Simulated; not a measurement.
# KMgF3: one candidate structure, part 2 of 3

Aim: relax KMgF3 from this start, random cell without symmetry, and see where it ends.

DFT PBE, scalar-relativistic, plane waves, PAW.

## 3. Relaxing cell and atoms

The input, input.yaml:

```yaml
crystal:
  lattice:
    - [3.0605916232, 0.0, 0.0]
    - [-1.5208713215, 4.9110783893, 0.0]
    - [-1.4767750372, -1.3224709215, 5.6563693898]
  atoms:
    - { symbol: K, position: [0.9598940328, 0.7399227413, 0.0077760047] }
    - { symbol: Mg, position: [0.4543212668, 0.3090115779, 0.4327177901] }
    - { symbol: F, position: [0.3324099318, 0.3694057398, 0.1234497456] }
    - { symbol: F, position: [0.7878215003, 0.0328098412, 0.3739539539] }
    - { symbol: F, position: [0.1523724661, 0.5289162388, 0.6141671715] }
basis:
  ecutwfc: 420
kpoints:
  mp_grid: { grid: [8, 6, 4] }
hamiltonian:
  xc: pbe
scf:
  occupations: { method: gaussian, width: 0.02 }
output:
  forces: true
  stress: true
  eigenvalues: true
relax:
  adjacent_minimum: "off"
  f_tol: 0.01
  max_steps: 80
  cell: { stress_tol: 0.05 }
```

The run is started by

```bash
$ dft run input.yaml --threads 1 --pin off --max-ram 2560MiB --backend cpu --events-out ev --progress --plain --runs-dir out
```

Output:

```text
Warning: RAYON_NUM_THREADS=1 ignored (pool sized by the plan → 1); use --threads N
Engine: dft, aarch64-unknown-linux-gnu
Pseudopotentials: kind: paw
Pseudopotential: K, paw, valence charge 9, recommended cutoff 420 eV (normal), K.paw
Pseudopotential: Mg, paw, valence charge 10, recommended cutoff 420 eV (normal), Mg.paw
Pseudopotential: F, paw, valence charge 7, recommended cutoff 420 eV (normal), F.paw
Functional definition: PBE
  parameter kappa = 0.804
  parameter beta = 0.06672455060314922
  exchange = pbe_x(kappa = kappa, mu = beta*pi^2/3)
  correlation = pbe_c(beta = beta)
Crystal: 5 atoms, lattice volume = 85.020 Å³
Basis set: ecut = 420 eV, 1645 PW (Γ), exchange–correlation on 48×72×90 points (8 copies of the dense FFT grid, shifted against one another)
Bands: 25, of which v1, the nominal top of the filled ones, is band 20 counted from 1 (19 counted from 0)
Symmetry: 1 space group operations
Space group: P1 (ITA 1), of the structure as read, at distance tolerance 4.4e-5 Å
k-points: 100 of 192 (time reversal used)
Non-local potential: K, projectors of the file, l = 0: 3, l = 1: 2, l = 2: 2
Non-local potential: Mg, projectors of the file, l = 0: 3, l = 1: 2, l = 2: 1
Non-local potential: F, projectors of the file, l = 0: 2, l = 1: 2, l = 2: 1
PAW form: soft (Blöchl's): semilocal exchange-correlation on the pseudo side does not see the compensation charge
PAW one-centre angular grid: K, 110 points (default); XC on 64 Gauss nodes
PAW one-centre angular grid: Mg, 110 points (default); XC on 64 Gauss nodes
PAW one-centre angular grid: F, 110 points (default); XC on 64 Gauss nodes
Initial density: superposition of atomic densities (neutral atoms: chi_scale 0, normalization atom), corrected by the library's trained network
Initial wavefunctions: pseudopotential atomic-orbital guess
Functional: x = pbe(κ = 0.804, μ = 0.2195149727645171), c = pbe(β = 0.06672455060314922)
SCF iter   1: F=—  HF=-5893.753241 eV  |F-HF|=—  |Δ(HF+E_count)|=         —  Δρ=1.32e-3  dr2=1.21e-3  ethr=1.77e-3  ⟨swp⟩=6.9  Hψ=13033  notcnv=0
preconditioner: auto → Resta (q_TF=auto, 2.406 Å⁻¹)  ε∞=2.8  [insulator: Δε(μ)=5.482 eV  Ē_g=16.573 eV  σ=0.020 eV  W_gap=1.00  n_scr=20 (ndim 8)  ℏωp=22.1 eV  f_vac=0.234  D(μ)=0.00/eV (n_scr^D=0)  ε∞_Penn≈2.8]
SCF iter   2: F=—  HF=-5893.753353 eV  |F-HF|=—  |Δ(HF+E_count)|=   1.12e-4  Δρ=7.58e-4  dr2=3.40e-4  ethr=3.03e-6  ⟨swp⟩=2.5  Hψ=5646  notcnv=0  defer=98
SCF iter   3: F=—  HF=-5893.753518 eV  |F-HF|=—  |Δ(HF+E_count)|=   1.65e-4  Δρ=3.12e-4  dr2=1.21e-4  ethr=8.49e-7  ⟨swp⟩=2.0  Hψ=3961  notcnv=0  defer=98
SCF iter   4: F=—  HF=-5893.753645 eV  |F-HF|=—  |Δ(HF+E_count)|=   1.26e-4  Δρ=1.09e-4  dr2=5.57e-6  ethr=3.04e-7  ⟨swp⟩=3.0  Hψ=4790  notcnv=0  defer=98
SCF iter   5: F=—  HF=-5893.753608 eV  |F-HF|=—  |Δ(HF+E_count)|=   3.65e-5  Δρ=4.57e-5  dr2=1.55e-6  ethr=1.39e-8  ⟨swp⟩=2.0  Hψ=4340  notcnv=0  defer=98
SCF iter   6: F=-5893.753609 eV  HF=-5893.753609 eV  |F-HF|=1.51e-8  |Δ(HF+E_count)|=   1.10e-6  Δρ=1.24e-5  dr2=9.50e-8  ethr=2.50e-10  ⟨swp⟩=7.8  Hψ=12771  notcnv=0
SCF 1 converged in 6 iterations: F = -5893.753609 eV  dr2 = 9.50e-8
relax step   1: F+E_penalty+E_count = -5893.75360925 eV  Δ(F+E_penalty+E_count) = +0.000e0 eV  max|allowed force component| = 1.696e-2 eV/Å  Δτ_max = 0.0000 Å  P = +0.068 GPa  Ω = 85.020 Å³  (6 SCF iters, dr2 threshold 1.00e-7 eV, accepted)
Crystal: 5 atoms, lattice volume = 85.148 Å³
Basis set: ecut = 420 eV, 1655 PW (Γ), exchange–correlation on 48×72×90 points (8 copies of the dense FFT grid, shifted against one another)
Initial density: handed on by an earlier stage of this run
Initial wavefunctions: those handed on with the density
iter 1 solved again at ethr=6.41e-7 eV; its pass at ethr=3.10e-3 eV (dr2=2.56e-4 eV) is discarded
SCF iter   1: F=—  HF=-5893.753895 eV  |F-HF|=—  |Δ(HF+E_count)|=         —  Δρ=7.53e-4  dr2=2.52e-4  ethr=6.41e-7  ⟨swp⟩=2.0  Hψ=13147  notcnv=0
preconditioner: auto → Resta (q_TF=auto, 2.405 Å⁻¹)  ε∞=2.8  [insulator: Δε(μ)=5.465 eV  Ē_g=16.565 eV  σ=0.020 eV  W_gap=1.00  n_scr=20 (ndim 8)  ℏωp=22.0 eV  f_vac=0.236  D(μ)=0.00/eV (n_scr^D=0)  ε∞_Penn≈2.8]
SCF iter   2: F=—  HF=-5893.753850 eV  |F-HF|=—  |Δ(HF+E_count)|=   4.51e-5  Δρ=3.64e-4  dr2=5.30e-5  ethr=6.31e-7  ⟨swp⟩=2.0  Hψ=2800  notcnv=0
SCF iter   3: F=—  HF=-5893.753814 eV  |F-HF|=—  |Δ(HF+E_count)|=   3.66e-5  Δρ=9.67e-5  dr2=5.20e-6  ethr=1.33e-7  ⟨swp⟩=2.0  Hψ=4400  notcnv=0
SCF iter   4: F=—  HF=-5893.753814 eV  |F-HF|=—  |Δ(HF+E_count)|=   9.97e-8  Δρ=3.55e-5  dr2=7.46e-7  ethr=1.30e-8  ⟨swp⟩=2.0  Hψ=3800  notcnv=0
SCF iter   5: F=-5893.753814 eV  HF=-5893.753814 eV  |F-HF|=4.68e-8  |Δ(HF+E_count)|=   1.28e-7  Δρ=8.84e-6  dr2=7.14e-8  ethr=6.07e-10  ⟨swp⟩=5.1  Hψ=10645  notcnv=0
SCF 2 converged in 5 iterations: F = -5893.753814 eV  dr2 = 7.14e-8
relax step   2: F+E_penalty+E_count = -5893.75381383 eV  Δ(F+E_penalty+E_count) = -2.046e-4 eV  max|allowed force component| = 1.732e-2 eV/Å  Δτ_max = 0.0055 Å  P = +0.024 GPa  Ω = 85.148 Å³  energy of the carried Pulay correction = -3.301e-4 eV  (5 SCF iters, dr2 threshold 2.43e-7 eV, accepted)
Crystal: 5 atoms, lattice volume = 85.211 Å³
Basis set: ecut = 420 eV, 1653 PW (Γ), exchange–correlation on 48×72×90 points (8 copies of the dense FFT grid, shifted against one another)
iter 1 solved again at ethr=1.29e-6 eV; its pass at ethr=3.10e-3 eV (dr2=5.18e-4 eV) is discarded
SCF iter   1: F=—  HF=-5893.754169 eV  |F-HF|=—  |Δ(HF+E_count)|=         —  Δρ=9.78e-4  dr2=5.14e-4  ethr=1.29e-6  ⟨swp⟩=2.1  Hψ=13393  notcnv=0
preconditioner: auto → Resta (q_TF=auto, 2.405 Å⁻¹)  ε∞=2.8  [insulator: Δε(μ)=5.462 eV  Ē_g=16.560 eV  σ=0.020 eV  W_gap=1.00  n_scr=20 (ndim 8)  ℏωp=22.0 eV  f_vac=0.236  D(μ)=0.00/eV (n_scr^D=0)  ε∞_Penn≈2.8]
SCF iter   2: F=—  HF=-5893.754062 eV  |F-HF|=—  |Δ(HF+E_count)|=   1.07e-4  Δρ=4.63e-4  dr2=1.00e-4  ethr=1.29e-6  ⟨swp⟩=2.0  Hψ=2800  notcnv=0
SCF iter   3: F=—  HF=-5893.754019 eV  |F-HF|=—  |Δ(HF+E_count)|=   4.28e-5  Δρ=9.52e-5  dr2=6.06e-6  ethr=2.50e-7  ⟨swp⟩=2.0  Hψ=3952  notcnv=0
SCF iter   4: F=—  HF=-5893.754019 eV  |F-HF|=—  |Δ(HF+E_count)|=   5.06e-7  Δρ=6.25e-5  dr2=2.04e-6  ethr=1.52e-8  ⟨swp⟩=2.0  Hψ=4359  notcnv=0
SCF iter   5: F=—  HF=-5893.754018 eV  |F-HF|=—  |Δ(HF+E_count)|=   3.07e-7  Δρ=1.33e-5  dr2=1.33e-7  ethr=5.10e-9  ⟨swp⟩=2.0  Hψ=3812  notcnv=0
SCF iter   6: F=-5893.754018 eV  HF=-5893.754018 eV  |F-HF|=6.43e-10  |Δ(HF+E_count)|=   8.34e-8  Δρ=3.05e-6  dr2=5.99e-9  ethr=1.67e-10  ⟨swp⟩=5.0  Hψ=10485  notcnv=0
SCF 3 converged in 6 iterations: F = -5893.754018 eV  dr2 = 5.99e-9
relax step   3: F+E_penalty+E_count = -5893.75401834 eV  Δ(F+E_penalty+E_count) = -2.045e-4 eV  max|allowed force component| = 1.300e-2 eV/Å  Δτ_max = 0.0058 Å  P = +0.001 GPa  Ω = 85.211 Å³  energy of the carried Pulay correction = -4.904e-4 eV  (6 SCF iters, dr2 threshold 6.68e-8 eV, accepted)
[... 11 lines left out ...]
relax step   4: F+E_penalty+E_count = -5893.75432715 eV  Δ(F+E_penalty+E_count) = -3.088e-4 eV  max|allowed force component| = 1.755e-2 eV/Å  Δτ_max = 0.0071 Å  P = -0.031 GPa  Ω = 85.121 Å³  energy of the carried Pulay correction = -2.595e-4 eV  (7 SCF iters, dr2 threshold 1.06e-8 eV, accepted)
[... 10 lines left out ...]
relax step   5: F+E_penalty+E_count = -5893.75501215 eV  Δ(F+E_penalty+E_count) = -6.850e-4 eV  max|allowed force component| = 3.487e-3 eV/Å  Δτ_max = 0.0050 Å  P = +0.024 GPa  Ω = 84.883 Å³  energy of the carried Pulay correction = +3.524e-4 eV  (6 SCF iters, dr2 threshold 1.93e-8 eV, accepted)
[... 10 lines left out ...]
relax step   6: F+E_penalty+E_count = -5893.75508177 eV  Δ(F+E_penalty+E_count) = -6.962e-5 eV  max|allowed force component| = 3.414e-3 eV/Å  Δτ_max = 0.0000 Å  P = +0.022 GPa  Ω = 84.883 Å³  stress off target by 1.05e-1 GPa  SCF on the basis re-selected at this cell (its energy is not comparable with the rows above)  (6 SCF iters)
[... 11 lines left out ...]
relax step   7: F+E_penalty+E_count = -5893.75570370 eV  Δ(F+E_penalty+E_count) = -6.219e-4 eV  max|allowed force component| = 3.604e-3 eV/Å  Δτ_max = 0.0064 Å  P = +0.001 GPa  Ω = 84.738 Å³  energy of the carried Pulay correction = +3.976e-4 eV  (6 SCF iters, dr2 threshold 2.75e-8 eV, accepted)
[... 9 lines left out ...]
relax step   8: F+E_penalty+E_count = -5893.75542053 eV  Δ(F+E_penalty+E_count) = +2.832e-4 eV  max|allowed force component| = 3.634e-3 eV/Å  Δτ_max = 0.0000 Å  P = -0.006 GPa  Ω = 84.738 Å³  stress off target by 5.59e-2 GPa  SCF on the basis re-selected at this cell (its energy is not comparable with the rows above)  (6 SCF iters)
[... 12 lines left out ...]
relax step   9: F+E_penalty+E_count = -5893.75579692 eV  Δ(F+E_penalty+E_count) = -3.764e-4 eV  max|allowed force component| = 5.437e-4 eV/Å  Δτ_max = 0.0029 Å  P = -0.003 GPa  Ω = 84.631 Å³  energy of the carried Pulay correction = +2.923e-4 eV  (6 SCF iters, dr2 threshold 7.82e-9 eV, accepted)
iter 1 solved again at ethr=1.34e-7 eV; its pass at ethr=3.10e-3 eV (dr2=5.37e-5 eV) is discarded
SCF iter   1: F=—  HF=-5893.755546 eV  |F-HF|=—  |Δ(HF+E_count)|=         —  Δρ=2.63e-5  dr2=7.88e-8  ethr=1.34e-7  ⟨swp⟩=3.0  Hψ=19918  notcnv=0
preconditioner: auto → Resta (q_TF=auto, 2.408 Å⁻¹)  ε∞=2.8  [insulator: Δε(μ)=5.469 eV  Ē_g=16.576 eV  σ=0.020 eV  W_gap=1.00  n_scr=20 (ndim 8)  ℏωp=22.1 eV  f_vac=0.231  D(μ)=0.00/eV (n_scr^D=0)  ε∞_Penn≈2.8]
SCF iter   2: F=—  HF=-5893.755517 eV  |F-HF|=—  |Δ(HF+E_count)|=   2.90e-5  Δρ=1.29e-5  dr2=2.19e-8  ethr=1.97e-10  ⟨swp⟩=2.8  Hψ=4545  notcnv=0
SCF iter   3: F=—  HF=-5893.755518 eV  |F-HF|=—  |Δ(HF+E_count)|=   4.01e-7  Δρ=4.83e-6  dr2=3.58e-9  ethr=5.47e-11  ⟨swp⟩=2.0  Hψ=3803  notcnv=0
SCF iter   4: F=—  HF=-5893.755518 eV  |F-HF|=—  |Δ(HF+E_count)|=   4.86e-8  Δρ=4.70e-7  dr2=8.56e-11  ethr=8.95e-12  ⟨swp⟩=2.0  Hψ=3899  notcnv=0
SCF iter   5: F=-5893.755518 eV  HF=-5893.755518 eV  |F-HF|=2.64e-11  |Δ(HF+E_count)|=  7.19e-11  Δρ=2.02e-7  dr2=2.06e-11  ethr=1.00e-12  ⟨swp⟩=4.2  Hψ=8508  notcnv=0
SCF 10 converged in 5 iterations: F = -5893.755518 eV  dr2 = 2.06e-11
relax step  10: F+E_penalty+E_count = -5893.75551764 eV  Δ(F+E_penalty+E_count) = +2.793e-4 eV  max|allowed force component| = 5.787e-4 eV/Å  Δτ_max = 0.0000 Å  P = -0.007 GPa  Ω = 84.631 Å³  stress off target by 3.61e-2 GPa  SCF on the basis re-selected at this cell (its energy is not comparable with the rows above)  (5 SCF iters)
basis re-selected at this cell: Δ(F+E_penalty+E_count) = +2.793e-4 eV, ΔP = -0.004 GPa vs the last step (what re-selecting the basis moved, of the pressure what is left beyond the Pulay correction that the steps carried, after the strain that the cell walked since its last selection, with what the two solves' SCF thresholds leave and, on support functions, any second-order correction that the steps lacked; it is no measure of the basis error at this ecutwfc). This SCF's stress stands 3.61e-2 GPa from its target on what of the cell is left free (relax.cell.stress_tol is 5.00e-2 GPa) and its largest allowed force component is 5.79e-4 eV/Å (relax.f_tol is 1.00e-2 eV/Å): within both
SCF converged after 5 iterations
Free energy (F): -5893.755518 eV
Harris-Foulkes:  -5893.755518 eV  (|F-HF|=2.64e-11)
Internal energy: -5893.755518 eV  (E = F + TS)
E sigma→0 (E₀):  -5893.755518 eV
Fermi energy:    3.507918 eV
--- Per-component energies (eV) ---
  E_band       = -602.829707
  E_kinetic    = 953.637163
  E_local      = -4610.893362  (includes V_loc(G=0)·N_el)
  E_nonlocal   = 327.611446
  E_hartree    = 1747.072784
  E_xc         = -406.213242
  E_vxc        = -512.472325  (∫ρ·V_xc dr)
  E_paw        = -1675.807320  (= ΣΔE_a)
  E_vpaw       = -254.864370  (= ΣTr[D̂ρ^β])
  E_aug_tail   = 0.006213  (compensation charges beyond the density's cutoff)
  E_ewald      = -2229.169201
  E_smearing   = -0.000000  (= −TS)
  E_closure    = -0.000000  (closes the sum)
  Σ components = -5893.755518   (vs F -5893.755518, Δ=0.00e0)
--- Forces (eV/Å), atoms counted from 1 ---
  atom   1  K     -0.00004492     0.00046241    -0.00023654
  atom   2  Mg     0.00006027     0.00028992     0.00009013
  atom   3  F     -0.00007063    -0.00057799     0.00021417
  atom   4  F     -0.00008092    -0.00049074    -0.00020085
  atom   5  F      0.00013645     0.00032003     0.00013190
  max |Σ_I F_I| component: 3.62e-6 eV/Å
--- Stress (GPa, compression-positive) ---
       -0.001722       0.000363      -0.003094
        0.000363      -0.035800      -0.003678
       -0.003094      -0.003678       0.016516
  P = ⅓ Tr σ = -0.0070 GPa (-0.070 kbar)
--- Band table (eV; the first three rows and the last of 100) ---
  k-point 0: bands = ["-70.9706", "-37.7595", "-37.7359", "-37.6880", "-25.9482", "-19.6715", "-19.1990", "-18.4865", "-9.4110", "-9.3657", "-8.8202", "-2.0858", "-1.1645", "-0.8833", "-0.8473", "-0.6041", "-0.1833", "-0.0923", "0.3086", "0.7495", "6.2423", "9.5747", "10.6475", "11.0780", "11.3649"]
  k-point 1: bands = ["-70.9706", "-37.7595", "-37.7359", "-37.6880", "-25.9479", "-19.6809", "-19.1893", "-18.4869", "-9.4123", "-9.3665", "-8.8203", "-2.0346", "-1.1116", "-0.8886", "-0.8506", "-0.5983", "-0.3140", "-0.1399", "0.3301", "0.7499", "6.6808", "9.2718", "9.9587", "11.1412", "11.6461"]
  k-point 2: bands = ["-70.9706", "-37.7595", "-37.7359", "-37.6880", "-25.9477", "-19.6898", "-19.1799", "-18.4873", "-9.4136", "-9.3673", "-8.8204", "-1.9729", "-1.0683", "-0.8937", "-0.8530", "-0.5926", "-0.4247", "-0.2031", "0.3495", "0.7505", "7.4297", "8.4322", "9.8024", "11.0184", "11.6050"]
  k-point 99: bands = ["-70.9686", "-37.7551", "-37.7289", "-37.7276", "-25.7418", "-19.4832", "-19.1097", "-18.4132", "-10.1023", "-9.2679", "-9.1954", "-2.2387", "-1.7926", "-1.7144", "-0.9043", "-0.5592", "-0.2928", "-0.0898", "0.0847", "0.2705", "9.6858", "10.4896", "11.1739", "11.6838", "12.1281"]
--- Relaxed structure (7 steps of the walk, 7 accepted, 3 SCFs on fresh bases) ---
  F+E_penalty+E_count = -5893.75551764 eV   max|allowed force component| = 5.787e-4 eV/Å   (the final SCF, on the basis selected at the relaxed cell)
  cell:  # Å, volume = 84.6312 Å³
    - [3.058860931686607, -0.003025123019358035, -0.014581632313287405]
    - [-1.524865469920062, 4.821495995797947, -0.013066258946285353]
    - [-1.5015815546208644, -1.3198781180294734, 5.752901178433046]
  atoms:
    - { symbol: K, position: [0.9581087767166239, 0.7415841851580189, 0.006163104555759332] }
    - { symbol: Mg, position: [0.45549380598619826, 0.31046341922377385, 0.43229881190644104] }
    - { symbol: F, position: [0.3302867292259625, 0.3669716613368191, 0.12511908304889674] }
    - { symbol: F, position: [0.7855042875317295, 0.029230279813507398, 0.3735275954813181] }
    - { symbol: F, position: [0.1574255983394855, 0.5318165934678806, 0.6149560708075853] }
```

Wall time 3.1 min (1 thread of Arm Neoverse V2, shared host); peak memory 0.48 GiB.

Relaxation path:

| step | energy from step 1 (eV/cell) | largest force component (eV/Å) | pressure (GPa) | volume (Å³) |
| --- | --- | --- | --- | --- |
| 1 | 0.0000 | 0.0170 | 0.07 | 85.02 |
| 2 | -0.0002 | 0.0173 | 0.02 | 85.15 |
| 3 | -0.0004 | 0.0130 | 0.00 | 85.21 |
| 4 | -0.0007 | 0.0176 | -0.03 | 85.12 |
| 5 | -0.0014 | 0.0035 | 0.02 | 84.88 |
| 6 | -0.0015 | 0.0034 | 0.02 | 84.88 |
| 7 | -0.0021 | 0.0036 | 0.00 | 84.74 |
| 8 | -0.0018 | 0.0036 | -0.01 | 84.74 |
| 9 | -0.0022 | 0.0005 | 0.00 | 84.63 |
| 10 | -0.0019 | 0.0006 | -0.01 | 84.63 |

Step 1 is the start. Steps 6, 8, 10 each repeat the geometry before them on a plane-wave basis chosen anew, so the energy can jump there without any move.

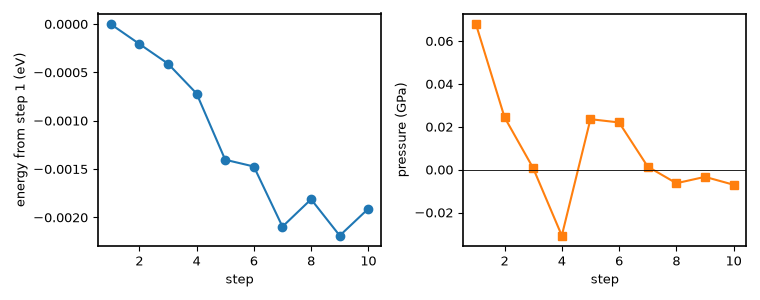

Energy and pressure along the relaxation.

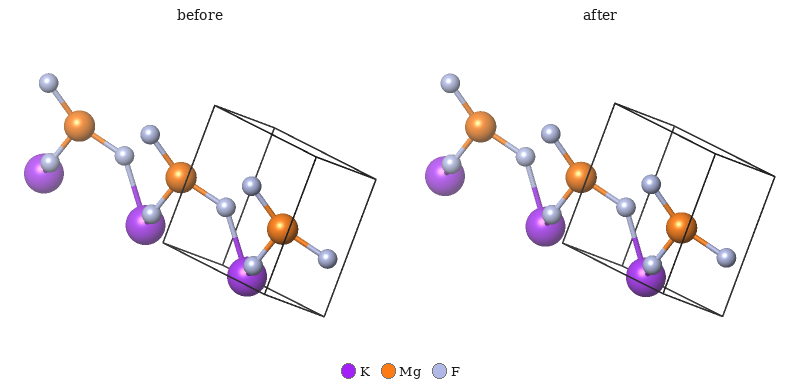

The structure before (left) and after (right) the relaxation, drawn at the same scale.

|  | before | after | change |
| --- | --- | --- | --- |
| a (Å) | 3.061 | 3.059 | -0.1 % |
| b (Å) | 5.141 | 5.057 | -1.6 % |
| c (Å) | 5.994 | 6.090 | +1.6 % |
| α (°) | 97.93 | 97.74 | -0.2 % |
| β (°) | 104.26 | 104.53 | +0.3 % |
| γ (°) | 107.21 | 107.61 | +0.4 % |
| volume (Å³/atom) | 17.00 | 16.93 | -0.5 % |
| shortest distance (Å) | 1.886 | 1.892 | +0.3 % |
| space group (0.01 Å) | P1 | Cm | changed |

(Part 2 of 3 ends here.)
